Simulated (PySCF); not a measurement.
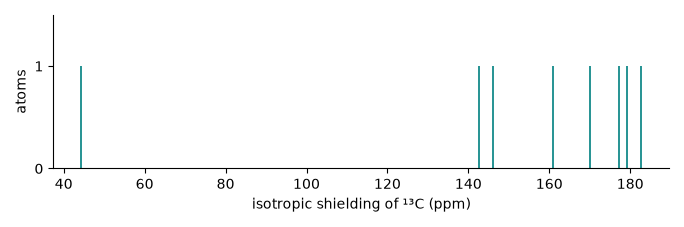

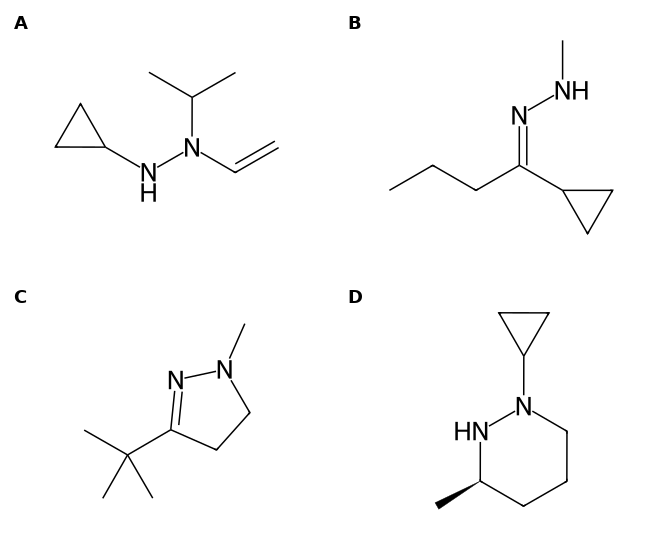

The sticks are computed shieldings of one of the molecules, for one fixed geometry (GFN2-xTB) with near-equal lines merged to their mean. Low shielding means a high chemical shift. Method: GIAO PBE0/pcSseg-1 NMR shielding, non-relativistic, gas phase (PySCF 2.14.0).

### Which molecule gives this pattern?

B, `CCC/C(=N/NC)C1CC1`. Its 8 C atoms give lines at 44.3, 142.6, 146.0, 160.9, 170.0, 177.3, 179.3, 182.7 ppm.

Time and hardware: 4 timed runs behind this (PBE0/pcSseg-1 NMR shielding; inputs of 26 atoms) needed 2.8 to 3.2 min of wall time each, on one thread (processor not recorded).
